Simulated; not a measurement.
# Dielectric response of BaF2 (110) films, part 2 of 4

How well do thin fluorite BaF2 (110) films screen a perpendicular field?

Plane-wave DFT, LDA, built-in PAW.

So far. Step 2 (Relaxation, 12 atoms, units 4): The gap is 5.83 eV, with the valence edge 6.81 eV and the conduction edge 0.98 eV under the upper vacuum level.

## (3) Atoms held, 12 atoms, units 4, field 0.05 V/Å

A sawtooth potential applies the field, turning back in the middle of the vacuum. With the dipole correction the typed value is the field outside the slab. The induced dipole is small, so the SCF threshold is tight.

Contents of input.yaml:

```yaml
crystal:
  lattice:
    - [4.38406204, 0.0, 0.0]
    - [0.0, 6.2, 0.0]
    - [0.0, 0.0, 24.576093065]
  atoms:
    - { symbol: Ba, position: [0.5, 0.5, 0.37975614] }
    - { symbol: F, position: [0.0, 0.7244609418, 0.3759930626] }
    - { symbol: F, position: [0.0, 0.2755390582, 0.3759930626] }
    - { symbol: Ba, position: [0.0, 0.0, 0.4532298743] }
    - { symbol: F, position: [0.5, 0.2459216803, 0.4587438223] }
    - { symbol: F, position: [0.5, 0.7540783197, 0.4587438223] }
    - { symbol: Ba, position: [0.5, 0.5, 0.5467700693] }
    - { symbol: F, position: [0.0, 0.7459215684, 0.5412561918] }
    - { symbol: F, position: [0.0, 0.2540784316, 0.5412561918] }
    - { symbol: Ba, position: [0.0, 0.0, 0.6202438569] }
    - { symbol: F, position: [0.5, 0.2244621537, 0.624006953] }
    - { symbol: F, position: [0.5, 0.7755378463, 0.624006953] }
kpoints:
  mp_grid: { grid: [6, 4, 1] }
hamiltonian:
  xc: lda
scf:
  occupations: { method: fixed }
  convergence: { dr2_threshold: 1.0e-10 }
efield:
  axis: 3
  dipole_correction: true
  ramp_position: 0.97
  ramp_width: 0.06
  amplitude: 0.05
output:
  write_potential: true
  write_density: true
  volumetric_format: npy
```

Started as:

```sh
dft run input.yaml --threads 4 --pin off --max-ram 12288MiB --backend cpu --events-out ev --progress --plain --runs-dir out
```

Numbers of over 12 decimals in the logs are rounded to 6 here.

What it wrote:

```text
[...]
Crystal: 12 atoms, lattice volume = 668.007 Å³
Basis set: ecut = 420 eV, 13069 PW (Γ)
Bands: 60, of which v1, the nominal top of the filled ones, is band 48 counted from 1 (47 counted from 0)
Symmetry: 4 space group operations
k-points: 12 of 24
[...]
SCF iter   1: F=—  HF=-29499.587869 eV  |F-HF|=—  |Δ(HF+E_count)|=         —  Δρ=5.45e-2  dr2=2.38e1  ethr=3.10e-3  p=0.069 e·Å  D=1.88e-2 V/Å  ΔV_dip=-0.46 eV  dr2_dipole=5.80e-4  V_vac-E_F(+/−)=14.16/13.50 eV  ⟨swp⟩=6.8  Hψ=2739  notcnv=0  defer=118
[...]
SCF iter  12: F=-29491.484642 eV  HF=-29491.484642 eV  |F-HF|=1.82e-11  |Δ(HF+E_count)|=  5.46e-11  Δρ=1.04e-7  dr2=4.16e-11  ethr=1.00e-12  p=0.038 e·Å  D=1.04e-2 V/Å  ΔV_dip=-0.26 eV  dr2_dipole=8.16e-14  V_vac-E_F(+/−)=7.19/6.32 eV  ⟨swp⟩=22.2  Hψ=4739  notcnv=0
SCF 1 converged in 12 iterations: F = -29491.484642 eV  dr2 = 4.16e-11
[...]
SCF converged after 12 iterations
[...]
Free energy (F): -29491.484642 eV
[...]
Internal energy: -29491.484642 eV  (E = F + TS)
E sigma→0 (E₀):  -29491.484642 eV
Fermi energy:    -3.288883 eV
Dipole field:    D = 0.010427 V/Å  (p = 0.038493 e·Å, saw-weighted, corrected)
Work function:   not extracted (applied field tilts the vacuum); planar V_es + V_field profile in the machine report
[...]
--- Band table (eV; the first three rows and the last of 12) ---
  k-point 0: bands = [... 44 lower, -3.4887, -3.4032, -3.3692, -3.2889, 2.4399, 2.7716, 3.4386, 3.6595, ... 8 higher]
  k-point 1: bands = [... 44 lower, -3.4580, -3.4319, -3.3395, -3.3233, 2.7218, 3.0216, 3.7109, 3.8138, ... 8 higher]
  k-point 2: bands = [... 44 lower, -3.4323, -3.4240, -3.3264, -3.3140, 3.2133, 3.4750, 3.6388, 3.8936, ... 8 higher]
  k-point 11: bands = [... 44 lower, -3.6241, -3.5776, -3.4936, -3.3972, 3.8827, 3.9005, 4.4239, 4.4638, ... 8 higher]
```

The job ended after 19 s (4 threads of Arm Neoverse V1, shared host; peak memory 1.3 GiB).

Numbers from this step:

| Item | Value |
| --- | --- |
| gap on the k-mesh | 5.729 eV |
| dipole along the normal | 0.03849 e·Å |

The dipole is 0.0385 e·Å, and the gap on the mesh 5.729 eV.

## (4) Single point, 12 atoms, units 4, field -0.05 V/Å

input.yaml, as its differences from that of step 3:

```diff
@@ -30,3 +30,3 @@
   ramp_width: 0.06
-  amplitude: 0.05
+  amplitude: -0.05
 output:
```

What it wrote:

```text
[...]
Crystal: 12 atoms, lattice volume = 668.007 Å³
Basis set: ecut = 420 eV, 13069 PW (Γ)
Bands: 60, of which v1, the nominal top of the filled ones, is band 48 counted from 1 (47 counted from 0)
Symmetry: 4 space group operations
k-points: 12 of 24
[...]
k-point 0: bands = [... 44 lower, -3.4887, -3.4032, -3.3692, -3.2889, 2.4400, 2.7715, 3.4392, 3.6595, ... 8 higher]
  k-point 1: bands = [... 44 lower, -3.4580, -3.4319, -3.3395, -3.3233, 2.7219, 3.0215, 3.7116, 3.8138, ... 8 higher]
  k-point 2: bands = [... 44 lower, -3.4323, -3.4240, -3.3264, -3.3140, 3.2134, 3.4749, 3.6389, 3.8936, ... 8 higher]
  k-point 11: bands = [... 44 lower, -3.6242, -3.5776, -3.4936, -3.3972, 3.8827, 3.9005, 4.4239, 4.4638, ... 8 higher]
[key lines of the parts left out:]
SCF converged after 12 iterations
Free energy (F): -29491.484642 eV
Fermi energy:    -3.288880 eV
Dipole field:    D = -0.010427 V/Å  (p = -0.038494 e·Å, saw-weighted, corrected)
```

It took 19 s on 4 threads; peak memory 1.3 GiB; 73 s of CPU time.

The dipole is -0.0385 e·Å, and the gap on the mesh 5.729 eV.

## (5) Response with the atoms held, 12 atoms, units 4

This step: plane-wave DFT, LDA, built-in PAW; response to a field along the normal, atoms held.

The two fields give this film's response with the atoms held: the electronic part.

This step gave:

- equivalent conductor thickness p/(ε₀AE): 5.125 Å
- distance between the outer atoms: 6.095 Å
- thickness: 8.768 Å

Local field over the applied field, running mean. From the potentials at -0.05 and 0.05 V/Å; running mean over 2.192 Å, taken twice. Table of local field over applied field by z:

```csv
z (Å),local field over applied field
6,0.987
8,0.718
10,0.391
12,0.418
14,0.385
16,0.583
18,0.957
20,1.000
```

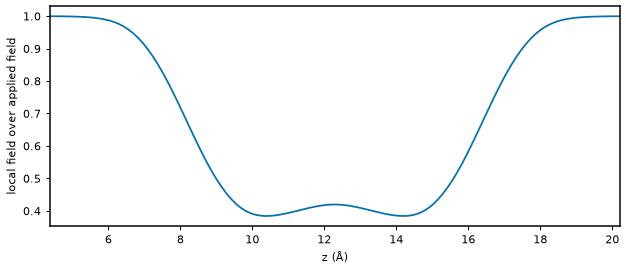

Local field over applied field, plotted against z.

The induced electron density oscillates, so the rows of the table below give means over windows of 2.05 Å about each position, cut where the curve ends. Its maxima inside the range that stand out by 2 % of the span (Å: e/Å³ per V/Å): 8.5: 0.00322, 9.3: 6.2e-4, 10.6: 0.00136, 11.3: -2.7e-4, 12.7: 0.00208, 13.4: 4.5e-4, 14.7: 0.00148, 15.4: -3.2e-4. Its minima: 9.1: 3.2e-4, 9.8: -0.00148, 11.2: -4.5e-4, 11.9: -0.00208, 13.2: 2.7e-4, 13.9: -0.00137, 15.3: -6.2e-4, 16.1: -0.00322.

Electrons, planar mean, per unit field. Table of induced electron density by z; means over each step:

```csv
z (Å),induced electron density (e/Å³ per V/Å)
5.39,1.3e-5
7.44,0.00118
9.49,3.9e-4
11.54,-2.4e-4
13.59,2.7e-4
15.64,-0.00116
17.69,-4.5e-4
19.74,-4.4e-6
```

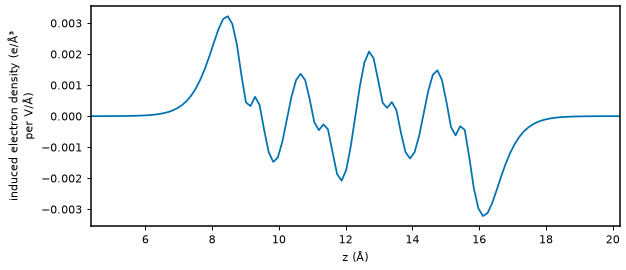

Induced electron density, plotted against z.

By hand: between -0.05 and 0.05 V/Å the dipole changes by 0.07699 e·Å, a slope of 0.7699 e·Å²/V. A perfect conductor of thickness t has p = ε₀AEt, so t = 180.95 × 0.7699 / 27.181 = 5.13 Å (e/ε₀ = 180.95 V·Å, A in Å²).

The induced dipole is that of a conductor 5.13 Å thick.

## (6) Relaxing in the field, 12 atoms, field 0.05 V/Å

This step: plane-wave DFT, LDA, built-in PAW.

Now the atoms may follow the field. A weak field makes forces of meV/Å to tens of meV/Å, so the force tolerance is set well below the usual one.

input.yaml, as its differences from that of step 4:

```diff
@@ -30,3 +30,6 @@
   ramp_width: 0.06
-  amplitude: -0.05
+  amplitude: 0.05
+relax:
+  f_tol: 0.0006
+  max_steps: 70
 output:
```

What it wrote:

```text
[...]
Crystal: 12 atoms, lattice volume = 668.007 Å³
Basis set: ecut = 420 eV, 13069 PW (Γ)
Bands: 60, of which v1, the nominal top of the filled ones, is band 48 counted from 1 (47 counted from 0)
Symmetry: 4 space group operations
k-points: 12 of 24
[...]
SCF iter   1: F=—  HF=-29499.587655 eV  |F-HF|=—  |Δ(HF+E_count)|=         —  Δρ=5.45e-2  dr2=2.38e1  ethr=3.10e-3  p=0.069 e·Å  D=1.88e-2 V/Å  ΔV_dip=-0.46 eV  dr2_dipole=5.80e-4  V_vac-E_F(+/−)=14.16/13.50 eV  ⟨swp⟩=7.0  Hψ=2706  notcnv=0  defer=119
[...]
SCF iter  12: F=-29491.484642 eV  HF=-29491.484642 eV  |F-HF|=1.82e-11  |Δ(HF+E_count)|=  2.91e-11  Δρ=1.06e-7  dr2=4.33e-11  ethr=1.00e-12  p=0.038 e·Å  D=1.04e-2 V/Å  ΔV_dip=-0.26 eV  dr2_dipole=9.96e-14  V_vac-E_F(+/−)=7.19/6.32 eV  ⟨swp⟩=6.9  Hψ=3697  notcnv=0
SCF 1 converged in 12 iterations: F = -29491.484642 eV  dr2 = 4.33e-11
[...]
relax step   1: F+E_penalty+E_count = -29491.48464202 eV  Δ(F+E_penalty+E_count) = +0.000e0 eV  max|allowed force component| = 5.263e-2 eV/Å  Δτ_max = 0.0000 Å  (12 SCF iters, accepted)
[...]
SCF iter   9: F=-29491.482024 eV  HF=-29491.482024 eV  |F-HF|=1.82e-11  |Δ(HF+E_count)|=  1.24e-10  Δρ=1.10e-7  dr2=4.10e-11  ethr=1.00e-12  p=0.107 e·Å  D=2.91e-2 V/Å  ΔV_dip=-0.71 eV  dr2_dipole=6.30e-13  V_vac-E_F(+/−)=6.92/6.51 eV  ⟨swp⟩=6.4  Hψ=3629  notcnv=0
SCF 2 converged in 9 iterations: F = -29491.482024 eV  dr2 = 4.10e-11
[...]
relax step   2: F+E_penalty+E_count = -29491.48202397 eV  Δ(F+E_penalty+E_count) = +2.618e-3 eV  max|allowed force component| = 1.293e-1 eV/Å  Δτ_max = 0.0151 Å  (9 SCF iters, rejected (line search))
SCF iter   1: F=—  HF=-29491.486690 eV  |F-HF|=—  |Δ(HF+E_count)|=         —  Δρ=2.88e-4  dr2=2.93e-3  ethr=3.19e-5  p=0.107 e·Å  D=2.91e-2 V/Å  ΔV_dip=-0.71 eV  dr2_dipole=1.44e-3  V_vac-E_F(+/−)=6.94/6.53 eV  ⟨swp⟩=5.2  Hψ=1396  notcnv=0  defer=120
[...]
SCF iter   9: F=-29491.485136 eV  HF=-29491.485136 eV  |F-HF|=4.73e-11  |Δ(HF+E_count)|=  1.60e-10  Δρ=6.99e-8  dr2=1.66e-11  ethr=1.00e-12  p=0.058 e·Å  D=1.58e-2 V/Å  ΔV_dip=-0.39 eV  dr2_dipole=4.43e-13  V_vac-E_F(+/−)=7.16/6.42 eV  ⟨swp⟩=6.0  Hψ=3586  notcnv=0
SCF 3 converged in 9 iterations: F = -29491.485136 eV  dr2 = 1.66e-11
relax step   3: F+E_penalty+E_count = -29491.48513551 eV  Δ(F+E_penalty+E_count) = -4.935e-4 eV  max|allowed force component| = 5.408e-4 eV/Å  Δτ_max = 0.0041 Å  (9 SCF iters, accepted)
NSCF: frozen V_eff on 12 k-points
the band table was solved once a step of the walk had ended and its energy, with any forces and stress, was formed, with the checks that follow a solve (4438 applications of the Hamiltonian). They found nothing against the state; the energy, forces and stress were not computed again (output.eigenvalues in the input reference)
[...]
SCF converged after 9 iterations
[...]
Free energy (F): -29491.485136 eV
[...]
Internal energy: -29491.485136 eV  (E = F + TS)
E sigma→0 (E₀):  -29491.485136 eV
Fermi energy:    -3.323642 eV
Dipole field:    D = 0.015775 V/Å  (p = 0.058236 e·Å, saw-weighted, corrected)
Work function:   not extracted (applied field tilts the vacuum); planar V_es + V_field profile in the machine report
[...]
--- Forces (eV/Å), atoms counted from 1 ---
  atom   1  Ba     0.00000000    -0.00000000    -0.00004462
  atom   2  F      0.00000000     0.00003034    -0.00024097
  atom   3  F      0.00000000    -0.00003034    -0.00024097
  atom   4  Ba     0.00000000    -0.00000000    -0.00052621
  atom   5  F      0.00000000    -0.00031442     0.00022210
  atom   6  F      0.00000000     0.00031442     0.00022210
  atom   7  Ba     0.00000000    -0.00000000    -0.00019746
  atom   8  F      0.00000000     0.00009757     0.00035905
  atom   9  F      0.00000000    -0.00009757     0.00035905
  atom  10  Ba     0.00000000     0.00000000     0.00001643
  atom  11  F      0.00000000    -0.00006587     0.00012339
  atom  12  F      0.00000000     0.00006587     0.00012339
  max |Σ_I F_I| component: 1.75e-4 eV/Å
--- Band table (eV; the first three rows and the last of 12) ---
  k-point 0: bands = [... 44 lower, -3.4457, -3.4131, -3.3760, -3.3236, 2.4773, 2.7378, 3.4689, 3.6631, ... 8 higher]
  k-point 1: bands = [... 44 lower, -3.4152, -3.4010, -3.3832, -3.3580, 2.7695, 2.9766, 3.7423, 3.8253, ... 8 higher]
  k-point 2: bands = [... 44 lower, -3.3895, -3.3893, -3.3625, -3.3578, 3.2715, 3.4200, 3.6970, 3.8365, ... 8 higher]
  k-point 11: bands = [... 44 lower, -3.6491, -3.6230, -3.4595, -3.4336, 3.8955, 3.8968, 4.4700, 4.4760, ... 8 higher]
--- Relaxed structure (3 steps of the walk, 2 accepted, 0 SCFs on fresh bases) ---
  F+E_penalty+E_count = -29491.48513551 eV   max|allowed force component| = 5.408e-4 eV/Å
  atoms:
    - { symbol: Ba, position: [0.5, 0.500000, 0.379925] }
    - { symbol: F, position: [0.0, 0.724582, 0.375876] }
    - { symbol: F, position: [0.0, 0.275418, 0.375876] }
    - { symbol: Ba, position: [0.0, 0, 0.453338] }
    - { symbol: F, position: [0.5, 0.245787, 0.458729] }
    - { symbol: F, position: [0.5, 0.754213, 0.458729] }
    - { symbol: Ba, position: [0.5, 0.500000, 0.546881] }
    - { symbol: F, position: [0.0, 0.746010, 0.541240] }
    - { symbol: F, position: [0.0, 0.253990, 0.541240] }
    - { symbol: Ba, position: [0.0, 0, 0.620397] }
    - { symbol: F, position: [0.5, 0.224363, 0.623884] }
    - { symbol: F, position: [0.5, 0.775637, 0.623884] }
```

Wall time 36 s (4 threads); peak memory 1.2 GiB; 2.3 min of CPU time.

Hardly anything moved in the relaxation; the energy changed by under 0.2 meV an atom.

Numbers from this step:

* gap on the k-mesh: 5.801 eV
* dipole along the normal: 0.05824 e·Å

The relaxation took 3 steps and lowered the energy by 4.9e-4 eV; the largest force on the free atoms ends at 5.4e-4 eV/Å.

The dipole is 0.0582 e·Å, and the gap on the mesh 5.801 eV.

## (7) Field on, atoms free, 12 atoms, field -0.05 V/Å

The opposite sign, again from the field-free geometry; the difference of the two cancels what relaxes without a field.

input.yaml, as its differences from that of step 6:

```diff
@@ -30,3 +30,3 @@
   ramp_width: 0.06
-  amplitude: 0.05
+  amplitude: -0.05
 relax:
```

What it wrote:

```text
[...]
Crystal: 12 atoms, lattice volume = 668.007 Å³
Basis set: ecut = 420 eV, 13069 PW (Γ)
Bands: 60, of which v1, the nominal top of the filled ones, is band 48 counted from 1 (47 counted from 0)
Symmetry: 4 space group operations
k-points: 12 of 24
[...]
- { symbol: Ba, position: [0.0, 0, 0.453119] }
    - { symbol: F, position: [0.5, 0.246010, 0.458760] }
    - { symbol: F, position: [0.5, 0.753990, 0.458760] }
    - { symbol: Ba, position: [0.5, 0.500000, 0.546662] }
    - { symbol: F, position: [0.0, 0.745787, 0.541271] }
    - { symbol: F, position: [0.0, 0.254213, 0.541271] }
    - { symbol: Ba, position: [0.0, 0, 0.620075] }
    - { symbol: F, position: [0.5, 0.224584, 0.624124] }
    - { symbol: F, position: [0.5, 0.775416, 0.624124] }
[key lines of the parts left out:]
SCF converged after 9 iterations
Free energy (F): -29491.485136 eV
Fermi energy:    -3.323641 eV
Dipole field:    D = -0.015776 V/Å  (p = -0.058238 e·Å, saw-weighted, corrected)
```

Wall time 36 s (4 threads); peak memory 1.2 GiB; 2.3 min of CPU time.

Hardly anything moved in the relaxation; the energy changed by under 0.2 meV an atom.

The relaxation took 3 steps and lowered the energy by 4.9e-4 eV; the largest force on the free atoms ends at 5.4e-4 eV/Å.

The dipole is -0.0582 e·Å, and the gap on the mesh 5.801 eV.

## (8) Response with the atoms relaxed, 12 atoms, units 4

This step: plane-wave DFT, LDA, built-in PAW; response to a field along the normal, atoms relaxed.

The two relaxed runs give the static response.

Numbers from this step:

* equivalent conductor thickness p/(ε₀AE): 7.754 Å

Local field over the applied field, running mean. From the potentials at -0.05 and 0.05 V/Å; running mean over 2.192 Å, taken twice. Table of local field over applied field by z:

```csv
z (Å),local field over applied field
6,0.994
8,0.591
10,-0.0436
12,0.256
14,0.0299
16,0.320
18,0.965
20,1.000
```

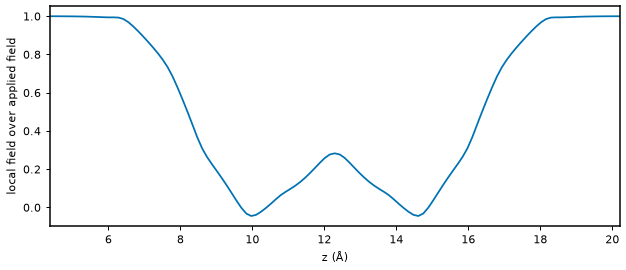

Local field over applied field against z.

The induced dipole is that of a conductor 7.75 Å thick.

## (9) Relaxing the slab, 18 atoms, units 6

This step: plane-wave DFT, LDA, built-in PAW.

System of this step: BaF2 (110), 6 units. The cell holds 18 atoms: 6 Ba and 12 F. Its edges and angles: a = 4.384 Å, b = 6.200 Å, c = 28.960 Å, α = 90.0°, β = 90.0°, γ = 90.0°. It derives from BaF2 (fluorite BaF2). Vacuum lies along c.

The next thickness, treated alike, so that differences show the interior and the faces cancel.

Contents of input.yaml:

```yaml
crystal:
  lattice:
    - [4.38406204, 0.0, 0.0]
    - [0.0, 6.2, 0.0]
    - [0.0, 0.0, 28.9601551084]
  atoms:
    - { symbol: Ba, position: [0.5, 0.5, 0.3107718162] }
    - { symbol: F, position: [0.0, 0.75, 0.3107718162] }
    - { symbol: F, position: [0.0, 0.25, 0.3107718162] }
    - { symbol: Ba, position: [0.0, 0.0, 0.3864630897] }
    - { symbol: F, position: [0.5, 0.25, 0.3864630897] }
    - { symbol: F, position: [0.5, 0.75, 0.3864630897] }
    - { symbol: Ba, position: [0.5, 0.5, 0.4621543632] }
    - { symbol: F, position: [0.0, 0.75, 0.4621543632] }
    - { symbol: F, position: [0.0, 0.25, 0.4621543632] }
    - { symbol: Ba, position: [0.0, 0.0, 0.5378456368] }
    - { symbol: F, position: [0.5, 0.25, 0.5378456368] }
    - { symbol: F, position: [0.5, 0.75, 0.5378456368] }
    - { symbol: Ba, position: [0.5, 0.5, 0.6135369103] }
    - { symbol: F, position: [0.0, 0.75, 0.6135369103] }
    - { symbol: F, position: [0.0, 0.25, 0.6135369103] }
    - { symbol: Ba, position: [0.0, 0.0, 0.6892281838] }
    - { symbol: F, position: [0.5, 0.25, 0.6892281838] }
    - { symbol: F, position: [0.5, 0.75, 0.6892281838] }
kpoints:
  mp_grid: { grid: [6, 4, 1] }
hamiltonian:
  xc: lda
scf:
  occupations: { method: fixed }
  convergence: { dr2_threshold: 1.0e-09 }
efield:
  axis: 3
  dipole_correction: true
  ramp_position: 0.97
  ramp_width: 0.06
relax:
  f_tol: 0.003
  max_steps: 100
output:
  eigenvalues: true
  write_potential: true
  write_density: true
  volumetric_format: npy
  elf: true
```

What it wrote:

```text
[...]
Crystal: 18 atoms, lattice volume = 787.171 Å³
Basis set: ecut = 420 eV, 15419 PW (Γ)
Bands: 90, of which v1, the nominal top of the filled ones, is band 72 counted from 1 (71 counted from 0)
Symmetry: 4 space group operations
k-points: 12 of 24
[...]
- { symbol: Ba, position: [0.500000, 0.5, 0.610831] }
    - { symbol: F, position: [2.55842349451699e-18, 0.745876, 0.607443] }
    - { symbol: F, position: [1.9109337170583466e-18, 0.254124, 0.607443] }
    - { symbol: Ba, position: [5.355249498422215e-18, -1.2046690805394754e-19, 0.674624] }
    - { symbol: F, position: [0.500000, 0.224528, 0.677031] }
    - { symbol: F, position: [0.500000, 0.775472, 0.677031] }
[key lines of the parts left out:]
SCF converged after 8 iterations
Free energy (F): -44238.110582 eV
Fermi energy:    -2.327696 eV
Dipole field:    D = -0.000001 V/Å  (p = -0.000002 e·Å, saw-weighted, corrected)
Work function:   Φ+ = 6.7488 eV   Φ− = 6.7488 eV
```

Elapsed: 3 min, on 4 threads; peak memory 1.8 GiB.

Relaxation path:

| step | energy less that of the first step (eV) | largest force component (eV/Å) |
| --- | --- | --- |
| 1 | 0.0000 | 1.1141 |
| 2 | -0.4505 | 0.4225 |
| 3 | -0.6875 | 0.1065 |
| 4 | -0.7332 | 0.0259 |
| 5 | -0.7339 | 0.0066 |
| 6 | -0.7339 | 0.0020 |

The run keeps the 4 symmetry operations that it works with, so distortions that break them were not tested.

The atoms that moved most (Å):

```
atom     dx      dy      dz  length
Ba16  0.000   0.000  -0.423   0.423
 Ba1  0.000   0.000   0.423   0.423
  F2  0.000  -0.158   0.353   0.387
  F3  0.000   0.158   0.353   0.387
 F17  0.000  -0.158  -0.353   0.387
 F18  0.000   0.158  -0.353   0.387
 F15  0.000   0.026  -0.176   0.178
 F14  0.000  -0.026  -0.176   0.178
```

The relaxation took 6 steps and lowered the energy by 0.73 eV; the largest force on the free atoms ends at 0.0020 eV/Å.

The gap is 5.83 eV, with the valence edge 6.75 eV and the conduction edge 0.92 eV under the upper vacuum level.

(Part 2 of 4 ends here.)

[Logs are printed without paths, hosts, clocks, repeated set-up lines and the standing remarks that a program may print on its own settings, such as how far it seeks lower states.]

[Hosts, paths, dates, database ids (printed as entryN), source tags and the programs' standing remarks are cut or masked in the printed files.]

[Maps of the electrostatic potential energy from the program leave out the sawtooth potential of an applied field or a dipole correction, so their vacuum need not be flat; planar profiles and work functions include it.]
